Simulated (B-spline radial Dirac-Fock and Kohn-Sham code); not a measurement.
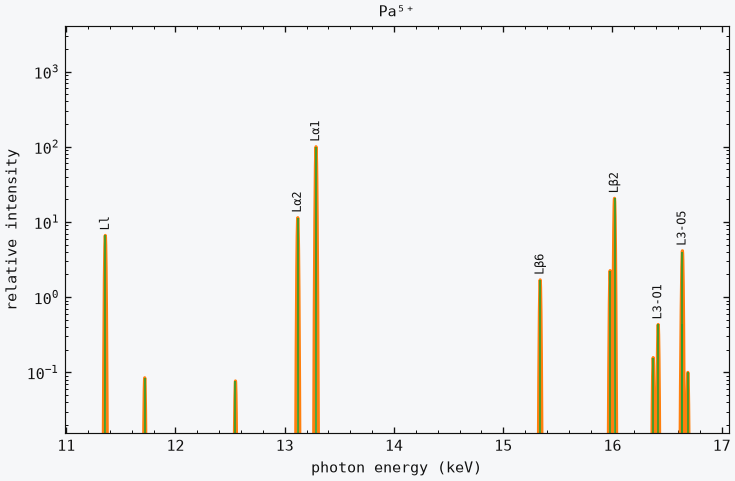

X-ray emission lines that fill an L3 (2p3/2) hole, broadened by a Gaussian of 12 eV full width, on a logarithmic intensity axis. Species: the ion Pa⁵⁺. Level of theory: independent-particle rates on relativistic LDA orbitals of the hole state (multipoles to L = 3), energies from Dirac–Fock ΔSCF; calculated with a radial B-spline solver.

**What multipole carries the L3-N7 line?**

E2; it is forbidden as an electric dipole and holds 0.11 % of the emission.

**How far apart are L3-M5 (Lα1) and L3-N5 (Lβ2), and what is their intensity ratio?**

2.73 keV apart, with L3-N5 at 0.21 of the intensity of L3-M5.

**Which line is the strongest, where is it and what share of the photons does it carry?**

L3-M5 (Lα1) at 13.287 keV, 67.6 % of the radiative decays.
